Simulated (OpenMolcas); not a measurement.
# Si2NH5F (SMILES N[Si](F)[SiH3]): a chain of runs, part 3 of 4

OpenMolcas 26.06. The steps go on from the part before.

### 5 The energy along one coordinate at SC-NEVPT2(3,3)/ANO-RCC-VDZP (DKH2, RICD fitting, pt2 variant SC-NEVPT2) (run 4)

Contents of step4.input:

```
>>> COPY $CurrDir/step2.RasOrb $Project.RasOrb
>>> ForEach K in (1, 2, 3, 4, 5, 6, 7, 8, 9)
&GATEWAY
Coord
$CurrDir/point$K.xyz
Basis
ANO-RCC-VDZP
Group
NoSym
RICD
&SEWARD
&RASSCF
FileOrb
$Project.RasOrb
Spin
2
Nactel
3 0 0
Inactive
23
Ras2
3
OrbListing
Nothing
&CASPT2
SC-NEVPT2
Frozen
12
>>> EndDo
```

Started as:

```console
export MOLCAS_MEM=1860
pymolcas step4.input > step4.log
```

The program printed:

```text
--- Start Module: gateway ---

                                              &GATEWAY

                       available to each process: 1.9 GB of memory, 1 thread

++    Symmetry information:
      ---------------------

                    Character Table for C1

                             E
                    a        1  x, y, xy, Rz, z, xz, Ry, yz, Rx, I
--

++    Basis set information:
      ----------------------

      Basis set label: N.ANO-RCC...3S2P1D.

      Electronic valence basis set:
      ------------------
      Associated Effective Charge   7.000000 au
      Associated Actual Charge      7.000000 au
      Nuclear Model: Point charge

      Shell  nPrim  nBasis  Cartesian Spherical Contaminant
         s      14       3        X
         p       9       2        X
         d       4       1                 X

      Basis set label: SI.ANO-RCC...4S3P1D.

      Electronic valence basis set:
      ------------------
      Associated Effective Charge  14.000000 au
      Associated Actual Charge     14.000000 au
      Nuclear Model: Point charge

      Shell  nPrim  nBasis  Cartesian Spherical Contaminant
         s      17       4        X
         p      12       3        X
         d       5       1                 X

      Basis set label: F.ANO-RCC...3S2P1D.

      Electronic valence basis set:
      ------------------
      Associated Effective Charge   9.000000 au
      Associated Actual Charge      9.000000 au
      Nuclear Model: Point charge

      Shell  nPrim  nBasis  Cartesian Spherical Contaminant
         s      14       3        X
         p       9       2        X
         d       4       1                 X

      Basis set label: SI.ANO-RCC...4S3P1D.

      Electronic valence basis set:
      ------------------
      Associated Effective Charge  14.000000 au
      Associated Actual Charge     14.000000 au
      Nuclear Model: Point charge

      Shell  nPrim  nBasis  Cartesian Spherical Contaminant
         s      17       4        X
         p      12       3        X
         d       5       1                 X

      Basis set label: H.ANO-RCC...2S1P.

      Electronic valence basis set:
      ------------------
      Associated Effective Charge   1.000000 au
      Associated Actual Charge      1.000000 au
      Nuclear Model: Point charge

      Shell  nPrim  nBasis  Cartesian Spherical Contaminant
         s       8       2        X
         p       4       1        X
--

++    Molecular structure info:
      -------------------------

                    ************************************************
                    **** Cartesian Coordinates / bohr, angstrom ****
                    ************************************************

     Center  Label                x              y              z                     x              y              z
        1      N1              -1.529981       2.488348      -0.999108             -0.809631       1.316777      -0.528705
        2      SI2             -1.286017      -0.715305      -0.799742             -0.680531      -0.378523      -0.423205
        3      F3              -0.620078      -2.016003      -3.481452             -0.328131      -1.066823      -1.842305
[... 5 lines of this table left out ...]
        9      H9               0.595264      -1.124009       4.413644              0.315000      -0.594800       2.335600

                    ***************************************
                    *    InterNuclear Distances / bohr    *
                    ***************************************

               1 N1            2 SI2           3 F3            4 SI4           5 H5            6 H6
    1 N1       0.000000
    2 SI2      3.219108        0.000000
    3 F3       5.222943        3.053991        0.000000
    4 SI4      5.900929        3.989213        5.752025        0.000000
[... 4 lines of this table left out ...]
    9 H9       6.845705        5.557486        8.037739        2.808873        8.509287        7.038163

               7 H7            8 H8            9 H9
    7 H7       0.000000
    8 H8       4.578874        0.000000
    9 H9       4.579378        4.568138        0.000000

                    *******************************************
                    *    InterNuclear Distances / angstrom    *
                    *******************************************

               1 N1            2 SI2           3 F3            4 SI4           5 H5            6 H6
    1 N1       0.000000
    2 SI2      1.703479        0.000000
    3 F3       2.763863        1.616103        0.000000
    4 SI4      3.122637        2.111000        3.043840        0.000000
[... 4 lines of this table left out ...]
    9 H9       3.622591        2.940895        4.253388        1.486392        4.502921        3.724435

               7 H7            8 H8            9 H9
    7 H7       0.000000
    8 H8       2.423036        0.000000
    9 H9       2.423302        2.417354        0.000000

                    **************************************
                    *    Valence Bond Angles / degree    *
                    **************************************
                          Atom centers                 Phi
                      5 H5       1 N1       6 H6       112.13
                      7 H7       4 SI4      8 H8       108.92
                      7 H7       4 SI4      9 H9       109.26
                      8 H8       4 SI4      9 H9       108.50
--

            Nuclear Potential Energy            222.87543391 au

--- Stop Module: gateway /rc=_RC_ALL_IS_WELL_ ---

--- Start Module: seward ---

                                              &SEWARD

[... 123 lines left out ...]
                                         RASSCF iterations: Energy and convergence statistics
[... 22 lines left out ...]
      conf/sym  111     Coeff  Weight
[... 24 lines left out ...]
      Final state energy(ies):
[... 106 lines left out ...]
      Spin density orbitals for root   1 are written to the SPDORB.1 file
[... 93 lines left out ...]
      Reference energy:        -736.1039520718
[... 16 lines left out ...]
      Total energy:            -736.6479399564
[... 307 lines left out ...]
      Convergence after 19 iterations
[... 16 lines left out ...]
      Natural orbitals and occupation numbers for root  1
[... 23 lines left out ...]
::    RASSCF root number  1 Total energy:   -736.12337070
[... 115 lines left out ...]
 ###    WARNING: User changed nr of frozen orbitals.                         ###
[... 84 lines left out ...]
      Total energy:            -736.6638263517
[... 15 lines left out ...]
      Reference weight:           0.85129
[... 313 lines left out ...]
      Note: transformation to natural orbitals
[... 12 lines left out ...]
      *                                                    Final results                                                     *
[... 20 lines left out ...]
      Von Neumann Entropy (Root   1) =  0.60217
[... 161 lines left out ...]
      Imaginary shift                            0.00
[... 40 lines left out ...]
      Reference weight:           0.85026
[... 27 lines left out ...]
::    SC-NEVPT2 Root  1     Total energy:   -736.65768090
[... 302 lines left out ...]
      printout of CI-coefficients larger than  0.05 for root  1
[... 15 lines left out ...]
++    Final optimization conditions:
[... 46 lines left out ...]
      Dipole Moment (debye):
[... 150 lines left out ...]
 Compute H0 matrices for state    1
[... 29 lines left out ...]
  FINAL SC-NEVPT2 RESULT:
[... 234 lines left out ...]
      Nuclear repulsion energy =  188.84682161
[... 89 lines left out ...]
      energy=    -736.073159
[... 17 lines left out ...]
      RASSCF energy for state  1                   -736.07315902
[... 115 lines left out ...]
      Natural orbitals for root   1 are written to the RASORB.1 file
[... 92 lines left out ...]
  FINAL PC-NEVPT2 RESULT:
[... 15 lines left out ...]
      Reference energy:        -736.0731590247
[... 300 lines left out ...]
                                         RASSCF iterations: Energy and convergence statistics
[... 22 lines left out ...]
      conf/sym  111     Coeff  Weight
[... 25 lines left out ...]
      Final state energy(ies):
[... 107 lines left out ...]
      Spin density orbitals for root   1 are written to the SPDORB.1 file
[... 93 lines left out ...]
      Reference energy:        -736.0686120934
[... 16 lines left out ...]
      Total energy:            -736.6006787234
[... 307 lines left out ...]
      Convergence after 11 iterations
[... 16 lines left out ...]
      Natural orbitals and occupation numbers for root  1
[... 23 lines left out ...]
::    RASSCF root number  1 Total energy:   -736.06982097
[... 116 lines left out ...]
 ###    WARNING: User changed nr of frozen orbitals.                         ###
[... 84 lines left out ...]
      Total energy:            -736.6001219968
[... 15 lines left out ...]
      Reference weight:           0.85301
[... 313 lines left out ...]
      Note: transformation to natural orbitals
[... 12 lines left out ...]
      *                                                    Final results                                                     *
[... 20 lines left out ...]
      Von Neumann Entropy (Root   1) =  0.80532
[... 161 lines left out ...]
      Imaginary shift                            0.00
[... 40 lines left out ...]
      Reference weight:           0.85316
[... 27 lines left out ...]
::    SC-NEVPT2 Root  1     Total energy:   -736.59982341
[... 304 lines left out ...]
      printout of CI-coefficients larger than  0.05 for root  1
[... 12 lines left out ...]
++    Final optimization conditions:
[... 46 lines left out ...]
      Dipole Moment (debye):
[... 23 lines left out ...]
      Total electronic spin=    1.000000
--

      LoProp population analysis for root number:  1
      -----------------------------------------------

++    LoProp analysis:
      ----------------

++    Static properties:
      ------------------

      LoProp Charges per center

                   N1       SI2      F3       SI4      H5       H6       H7       H8       H9
      Nuclear      7.0000  14.0000   9.0000  14.0000   1.0000   1.0000   1.0000   1.0000   1.0000
      Electronic  -7.7781 -13.1287  -9.5587 -13.6683  -0.7701  -0.7645  -1.1097  -1.1112  -1.1108

      Total       -0.7781   0.8713  -0.5587   0.3317   0.2299   0.2355  -0.1097  -0.1112  -0.1108
--

      Natural Bond Order analysis for root number:  1

++    Natural Bond Order analysis
      ---------------------------
      Based on LoProp computed density
      -------------------------------------------------------------------------------------
      Atom A       Atom B       Bond Order
        N1           SI2            0.788
      -------------------------------------------------------------------------------------
      NBO located      1.576 electrons involved in    1 bonds.
      NBO located      0.995 non-bonded electrons on atom N1
      NBO located      0.992 non-bonded electrons on atom SI2
      NBO located      1.003 non-bonded electrons on atom SI2
      NBO located      1.000 non-bonded electrons on atom SI2
      NBO located      0.999 non-bonded electrons on atom SI2
      NBO located      0.998 non-bonded electrons on atom SI2
      NBO located      1.000 non-bonded electrons on atom F3
      NBO located      1.002 non-bonded electrons on atom F3
      NBO located      1.003 non-bonded electrons on atom SI4
      NBO located      0.999 non-bonded electrons on atom SI4
      NBO located      1.000 non-bonded electrons on atom SI4
      NBO located      1.000 non-bonded electrons on atom SI4
      NBO located      1.000 non-bonded electrons on atom SI4
      The remaining   12.413 electrons are to be considered as diffuse
--

--

      Average orbitals are written to the RASORB file
      Natural orbitals for root   1 are written to the RASORB.1 file
      Spin density orbitals for root   1 are written to the SPDORB.1 file

--- Stop Module: rasscf /rc=_RC_ALL_IS_WELL_ ---
--- Module rasscf spent 1 second ---

--- Start Module: caspt2 ---

                                              &CASPT2

                       available to each process: 1.9 GB of memory, 1 thread

 ###############################################################################
 ###    WARNING: User changed nr of frozen orbitals.                         ###
 ###############################################################################

++    Wave function specifications:
      -----------------------------

      Number of closed shell electrons          22
      Number of electrons in active shells       3
      Max number of holes in RAS1 space          0
      Max number of electrons in RAS3 space      0
      Number of inactive orbitals               11
      Number of active orbitals                  3
      Number of secondary orbitals              63
      Spin quantum number                      0.5
      State symmetry                             1
      Number of CSFs                             8
      Number of CASSCF root(s) available         1
      NEVPT2 state passed to geometry opt.       1
      A file JOBMIX will be created
      This is a CASSCF or RASSCF reference function
--

++    Orbital specifications:
      -----------------------

      Symmetry species                           1
                                                 a
      Frozen orbitals                           12
      Inactive orbitals                         11
      Active orbitals                            3
      Secondary orbitals                        63
      Deleted orbitals                           0
      Number of basis functions                 89
--

++    NEVPT2 specifications:
      ----------------------

      Type of calculation                        SS-NEVPT2
      Internal contraction for energies          partially and strongly contracted
                                                 (PC-NEVPT2 and SC-NEVPT2)
      Denominator threshold for SC-NEVPT2        1.00E-09
      Fock operator                              state-specific
      0th-order Hamiltonian                      DYALL
      IPEA shift                                 0.00
      Real shift                                 0.00
      Imaginary shift                            0.00
      The input orbitals will be transformed to quasi-canonical
--

--------------------------------------------------------------------------------
 Estimated memory requirements:
  POLY3 :                   250248
  RHS:                      539828
  SIGMA :                   516112
  PRPCTL:                        0
 Available workspace:    232485122

++ NEVPT2 computation for group   1

********************************************************************************
 Multi-State initialization phase begins for group   1
--------------------------------------------------------------------------------
********************************************************************************
 Compute H0 matrices for state    1
--------------------------------------------------------------------------------
--------------------------------------------------------------------------------
 H0 matrices have been computed.

********************************************************************************
  NEVPT2 EQUATION SOLUTION
--------------------------------------------------------------------------------

  Total nr of NEVPT2 parameters:
   Before reduction:      427305
   After  reduction:      416262

 Variance of |WF0>:       2.0415463909
-----------------------------------------------------------------------------------------------------------------------------

  FINAL PC-NEVPT2 RESULT:

      Reference energy:        -736.0702043420
      E2 (Non-variational):      -0.5294339095
      E2 (Variational):          -0.5294339095
      Total energy:            -736.5996382515
      Residual norm:              0.0000000000
      Reference weight:           0.85322

      Contributions to the PC-NEVPT2 correlation energy
      Active & Virtual Only:         -0.0071262170
      One Inactive Excited:          -0.0411100990
      Two Inactive Excited:          -0.4811975935

  FINAL SC-NEVPT2 RESULT:

      Reference energy:        -736.0702043420
      E2 (Non-variational):      -0.5294174474
      E2 (Variational):          -0.5294174474
      Total energy:            -736.5996217895
      Residual norm:              0.0000000000
      Reference weight:           0.85324

      Contributions to the SC-NEVPT2 correlation energy
      Active & Virtual only:         -0.0071262161
      One Inactive Excited:          -0.0410949099
      Two Inactive Excited:          -0.4811963214

   (Skip denominator check etc. with SC-NEVPT2 wavefunction)

   (Skipping property calculation,
    use PROP keyword to activate)
--

  Total SC-NEVPT2 energies:
::    SC-NEVPT2 Root  1     Total energy:   -736.59962179

  A NEW JOBIPH FILE NAMED 'JOBMIX' IS PREPARED.
********************************************************************************
--- Stop Module: caspt2 /rc=_RC_ALL_IS_WELL_ ---

>>> END FOREACH

.##################.
.# Happy landing! #.
.##################.

    Timing: Wall=47.58 User=43.58 System=3.79
```

Run time: 48 s. Hardware: 1 thread of Intel Xeon 6975P-C (Granite Rapids), shared host; peak memory 0.083 GiB.

The scan, from its lowest point:

```tsv
Si4–Si2 (Å)	energy (kJ/mol)
2.111	40.6
2.346	0.0
2.580	15.0
2.932	74.4
3.401	141.8
3.988	164.7
4.692	166.2
5.630	166.9
7.038	167.5
```

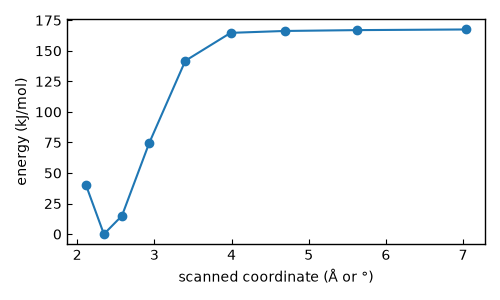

Energy along the scan.

(Continued in part 4 of 4.)
